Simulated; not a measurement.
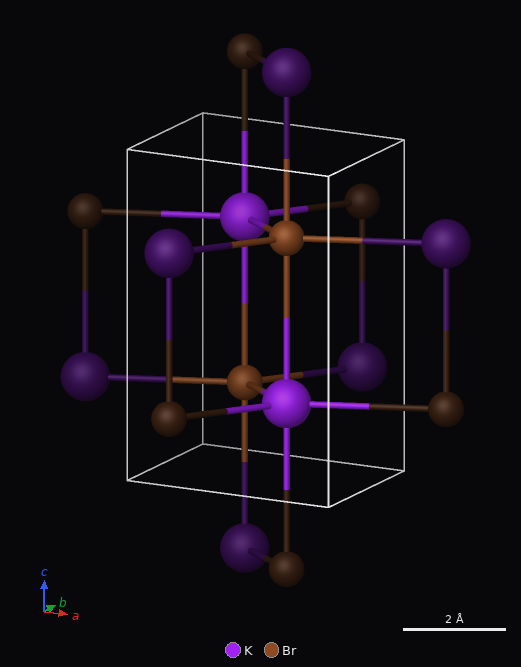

Ball-and-stick drawing of the structure, looking slightly off an axis. The edges of the conventional unit cell are marked. Every bond is drawn to its end, so some atoms lie outside the box, in fainter colours.

KBr, space group P6_3/mmc (No. 194), a = 5.619 Å, b = 5.619 Å, c = 6.554 Å, α = 90.00°, β = 90.00°, γ = 120.00°. The structure was taken from a structure type filled with these elements by a generator (whether the compound takes this form wasn't checked). Earlier steps of the study, as a rule a relaxation of our own, may have changed the cell and positions, so they can lie some per cent off the listed ones. It was the input of a calculation with the program.

This one geometry was computed with an electronic-structure code (DFT, plane waves, PAW) at six levels of theory: dielectric-dependent PBE0 (fraction 1/eps_inf of PBE), PBE0, PBE, HSE06, PBE with spin-orbit coupling and LDA. It was relaxed beforehand with r2SCAN.

Question: Which level gives the highest pressure at this volume, and what does that say about its equilibrium volume?

Answer: Highest: dielectric-dependent PBE0 (fraction 1/eps_inf of PBE) (0.1 GPa), PBE0 (0.2 GPa), PBE (0.4 GPa), HSE06 (0.2 GPa) and PBE with spin-orbit coupling (0.4 GPa), which points to the largest equilibrium volume. Lowest, with the smallest volume: LDA (-1.2 GPa). Levels within 0.5 GPa of each other can't be told apart.

Question: How does the band gap change with the level of theory?

Answer: LDA: a gap of 3.87 eV, direct; PBE with spin-orbit coupling: a gap of 4.10 eV, direct; PBE: a gap of 4.19 eV, direct; HSE06: a gap of 5.30 eV, direct; PBE0: a gap of 6.02 eV, direct; dielectric-dependent PBE0 (fraction 1/eps_inf of PBE): a gap of 7.58 eV, direct.

Question: Collect the results in a table.

Answer:
| level | cutoff (eV) | k-mesh of the run's cell | gap (eV) | pressure (GPa) |
| --- | --- | --- | --- | --- |
| dielectric-dependent PBE0 (fraction 1/eps_inf of PBE) | 420 | 6×6×4 | 7.58 | 0.1 |
| PBE0 | 420 | 6×6×4 | 6.02 | 0.2 |
| PBE | 420 | 6×6×4 | 4.19 | 0.4 |
| HSE06 | 420 | 6×6×4 | 5.30 | 0.2 |
| PBE with spin-orbit coupling | 420 | 6×6×4 | 4.10 | 0.4 |
| LDA | 420 | 6×6×4 | 3.87 | -1.2 |

Gaps are taken on the k-mesh or band path of each run.

Run times: 6 timed runs behind this (inputs of 4 atoms) needed 2.9 s to 8.4 min of wall time each (median 3.6 min), on 2 threads of Arm Neoverse V1. Among them: LDA single point, 2.9 s; PBE band structure, 6.2 s; PBE0 single point, 6.8 min; HSE06 single point, 6.9 min. Launch command: `dft run input.yaml --threads 2 --pin off --max-ram 2211MiB --backend cpu --events-out ev --progress --plain --runs-dir out`. This isn't a like-for-like benchmark. The hosts were shared, so the times are rough. The program was a development build.
